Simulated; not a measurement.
System: W2NCl2 (slab), 5 atoms in the cell, M2XT2-fcc type.

```yaml
crystal:
  lattice:
    - [2.92301, 0.00000, 0.00000]
    - [-1.46151, 2.53140, 0.00000]
    - [0.00000, 0.00000, 35.85688]
  atoms:
    - { symbol: W, position: [0.33333, 0.66667, 0.51404] }
    - { symbol: W, position: [0.66667, 0.33333, 0.43417] }
    - { symbol: N, position: [0.00000, 0.00000, 0.47411] }
    - { symbol: Cl, position: [0.66667, 0.33333, 0.56608] }
    - { symbol: Cl, position: [0.33333, 0.66667, 0.38213] }
```

DFT PBE+D3(BJ), spin-orbit coupling, plane waves, PAW, 15×15×1 k mesh, 420 eV cutoff.

What does the calculation give for the electronic structure? The path is Γ–M–K–Γ.

A metal: 6 spinor bands cross the Fermi level along this path (the two partners of a degenerate pair count as two). Bands cross the Fermi level on every line of the path. At K the nearest levels lie 0.27 eV below and 1.31 eV above the Fermi level.

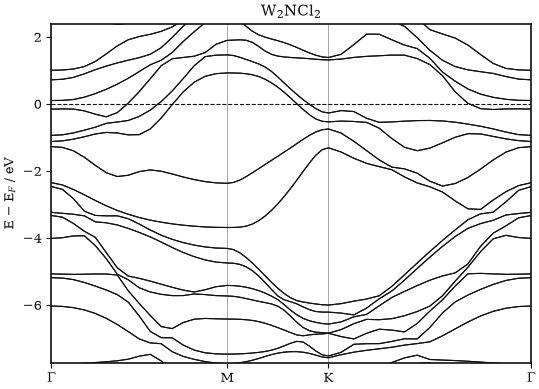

Band structure. Energies are counted from the Fermi level.

Time and hardware: the PBE+D3(BJ) single point with spin-orbit coupling behind this (5 atoms in its input) took 4.8 min (wall time) on one thread (processor not recorded). The program was a development build.
